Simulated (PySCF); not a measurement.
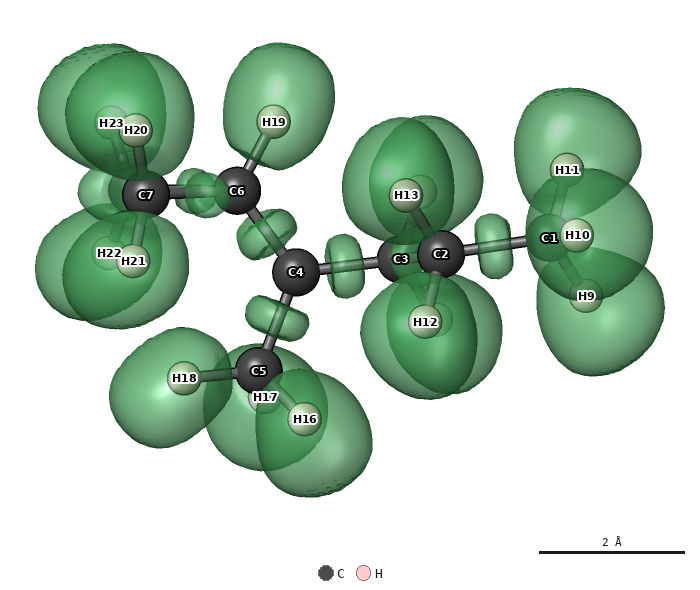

The picture shows: C₈H₁₅ (SMILES CCC[C+](C)C1CC1) (charge +1). Isosurface of the electron localisation function at 0.8 (green), seen at a tilt. Core shells and regions of very low density are left out.

Geometry: GFN2-xTB.

These are results of PBE0/pcSseg-1, SCF density, gas phase, non-relativistic in PySCF, not measurements.

```tsv
atom	x (Å)	y (Å)	z (Å)
C	-3.2151	0.4411	0.4576
C	-1.8425	0.3077	-0.1795
C	-0.8627	-0.4020	0.8093
C	0.4525	-0.4743	0.1709
C	0.7851	-1.6921	-0.5675
C	1.3108	0.6392	0.2511
C	2.2057	1.0497	-0.9513
C	2.8512	0.4539	0.2088
H	-3.6260	-0.5317	0.7129
H	-3.8895	0.9221	-0.2465
H	-3.1735	1.0481	1.3576
H	-1.9136	-0.2801	-1.0951
H	-1.4503	1.2932	-0.4320
H	-1.2667	-1.3912	1.0225
H	-0.8400	0.1957	1.7212
H	-0.0808	-2.0435	-1.1310
H	0.9846	-2.4859	0.1602
H	1.6464	-1.6062	-1.2226
H	0.9629	1.4634	0.8617
H	2.2649	2.1169	-1.1042
H	2.0903	0.4793	-1.8601
H	3.2162	-0.5605	0.1620
H	3.3852	1.0842	0.9040
```

Question: What do the ELF domains correspond to?

Answer: At this value the surface marks out eight regions between bonded C–C atoms (shared pairs) and 15 regions around hydrogen nuclei.

Values along some short contacts:
C–C (1.41 Å): the ELF peaks at about 0.95 between the atoms (localised, covalent bonding). C–H (1.08 Å): the ELF climbs to about 1 towards the hydrogen, as it does in any bond to H (a covalent bond by its length).

The PBE0/pcSseg-1 NMR shielding run behind this (23 atoms in its input) needed 78 s of wall time on one thread of Intel Xeon Platinum 8259CL, with a peak memory of 1 GiB. The host was shared with other jobs, which can slow a run.
